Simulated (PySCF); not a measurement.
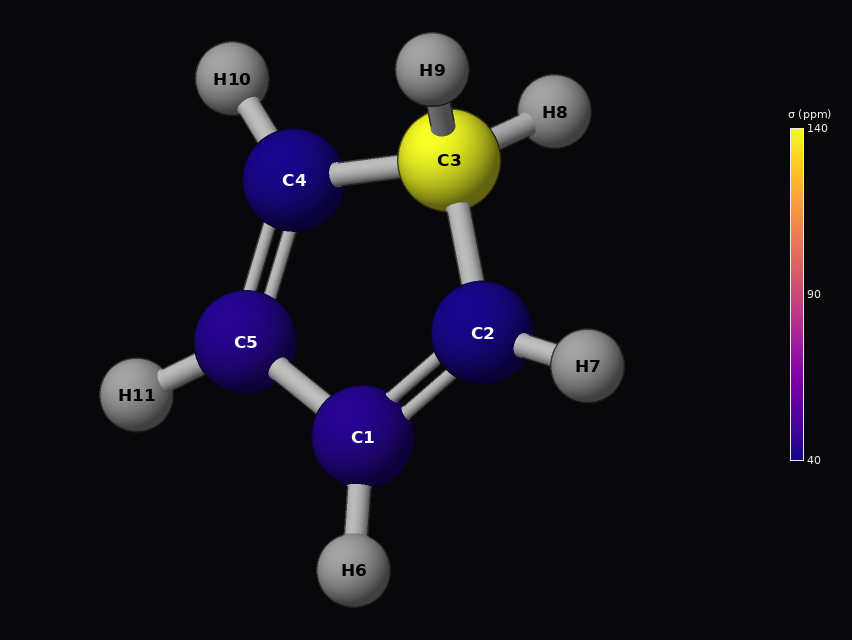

Atoms are coloured by their isotropic NMR shieldings (C only, the others grey). Computed geometry: PBE0-D3(BJ)/def2-SVP optimisation. No frequency run is at hand to confirm it as a minimum. Level of theory: GIAO PBE0/pcSseg-1 NMR shielding, non-relativistic, IEF-PCM chloroform (PySCF 2.14.0).

Give the isotropic NMR shieldings of the C atoms atom by atom.

| atom | σ (ppm) |
| --- | --- |
| C1 | 44.1 |
| C2 | 41.6 |
| C3 | 139.4 |
| C4 | 41.6 |
| C5 | 44.1 |

Cost: the PBE0/pcSseg-1 NMR shielding run behind this (11 atoms in its input) took 10 s on one thread (processor not recorded).
